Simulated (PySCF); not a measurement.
# Single-point calculation, with input and output: CH7F3N2O

The run: single-point calculation of CH7F3N2O, SMILES NC(N)=O.F.F.F. Method and program: PW6B95-D3(BJ)/def2-SVP single-point energy, gas phase (PySCF 2.14.0).

The geometry comes from this level: GFN2-xTB, proton held.

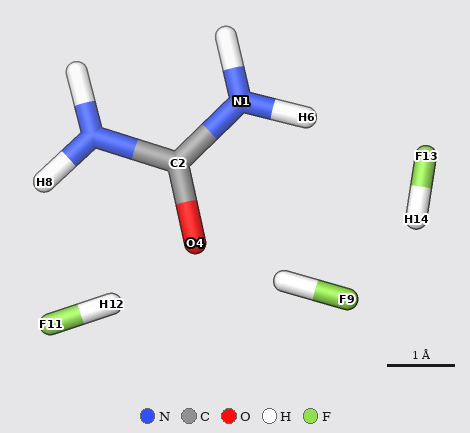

Fig. 1: The structure as given in the input (stick view, seen on its broad side; atoms are numbered from 1 in the order of the input). Bond lengths as drawn: C–N 1.34 Å, C–O 1.25 Å, F–H 0.95 to 0.99 Å and H–N 1.00 to 1.01 Å.

## Input
```
{"job": {"kind": "sp", "xc": "PW6B95", "basis": "def2-SVP", "disp": "d3bj", "iso": false}, "charge": 0, "multiplicity": 1, "parts": [{"atoms": "0-7", "charge": 0, "multiplicity": 1}, {"atoms": "8-9", "charge": 0, "multiplicity": 1}, {"atoms": "10-11", "charge": 0, "multiplicity": 1}, {"atoms": "12-13", "charge": 0, "multiplicity": 1}]}
N     -0.647460    -0.597600     0.839790
C      0.093330     0.167460     0.033900
N      0.797070    -0.437850    -0.935620
O      0.143530     1.409550     0.162300
H     -0.675710    -1.594440     0.728900
H     -1.191940    -0.199030     1.592180
H      0.773940    -1.431790    -1.068710
H      1.355440     0.121050    -1.562020
F     -1.131150     2.615800     1.871880
H     -0.588690     2.191640     1.158560
F      1.644520     2.264980    -1.650930
H      1.048480     2.111160    -0.902420
F     -2.185480     0.674980     2.969380
H     -1.952510     1.581590     2.780750
```

The first line tells a small driver script what to run in PySCF; the rest is the geometry in Å.

Machine: 1 CPU thread, shared host.

Command:
```bash
OMP_NUM_THREADS=1 python <driver script> task.json out
```

## Log
```
cluster
coarse grid: 53808 points
cycle   1  E = -526.5884271016  dE =  6.643e-01  |g| = 1.140e+00  |ddm| = 3.376e+00
cycle   2  E = -526.4314781696  dE =  1.569e-01  |g| = 1.501e+00  |ddm| = 1.901e+00
cycle   3  E = -526.7999669296  dE = -3.685e-01  |g| = 2.225e-01  |ddm| = 1.206e+00
cycle   4  E = -526.8089241372  dE = -8.957e-03  |g| = 5.105e-02  |ddm| = 1.922e-01
cycle   5  E = -526.8093570048  dE = -4.329e-04  |g| = 1.253e-02  |ddm| = 3.929e-02
cycle   6  E = -526.8093886480  dE = -3.164e-05  |g| = 2.899e-03  |ddm| = 1.199e-02
cycle   7  E = -526.8093902440  dE = -1.596e-06  |g| = 5.543e-04  |ddm| = 2.318e-03
final grid: 116816 points
cycle   8  E = -526.8093591581  dE = -1.727e-07  |g| = 7.000e-04  |ddm| = 2.487e-03
cycle   9  E = -526.8093591083  dE =  4.979e-08  |g| = 8.826e-04  |ddm| = 1.077e-03
cycle  10  E = -526.8093592427  dE = -1.344e-07  |g| = 6.281e-05  |ddm| = 6.039e-04
cycle  11  E = -526.8093592434  dE = -7.600e-10  |g| = 1.807e-05  |ddm| = 5.742e-05
```

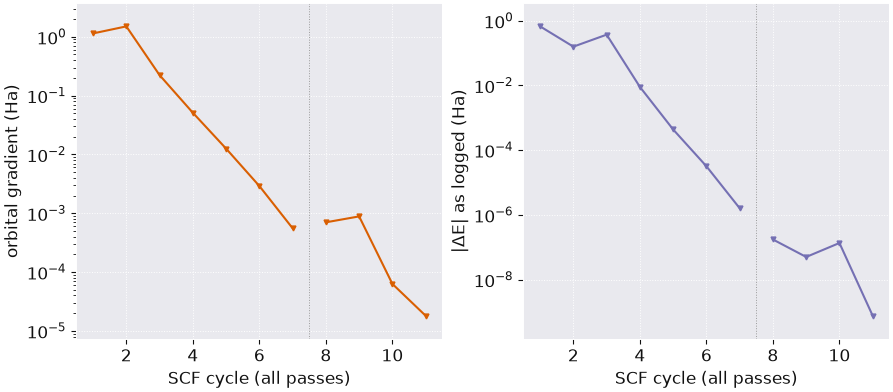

Fig. 2: Convergence of the self-consistent field: orbital gradient and size of the energy change against the SCF cycle. The dotted line marks the change from a coarse to the final integration grid. The first 7 cycles use a coarse grid, the final grid takes over at cycle 8, and the field converges after 11 cycles in all.

```
converged SCF energy = -526.8093592434
```

## Key numbers

| quantity | value |
| --- | --- |
| outcome | converged |
| total energy | −526.813170 hartree |
| dispersion energy | −0.003811 hartree |
| HOMO | −8.84 eV |
| dipole moment | 5.89 D |
| wall time | 10 s |
| peak memory | 0.54 GiB |

Hardware used: one thread of AMD EPYC 7R43. The machine was shared with other jobs.
